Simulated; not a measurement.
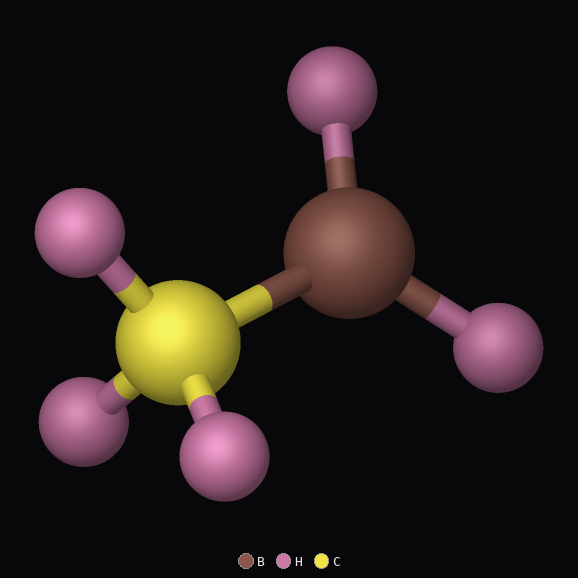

The geometry was computed by an optimisation with PBE0-D4/def2-TZVP. Properties computed with RKS PBE0-D4/def2-TZVP.

**Estimate the dipole moment.**

0.72 D.

**Give the dispersion correction at this level.**

−4.8 kJ/mol.

Timing: the PBE0-D4/def2-TZVP relaxation behind this (7 atoms in its input) needed 6 s of wall time on 2 threads of Arm Neoverse V1. The host was shared, and the program was a development build.
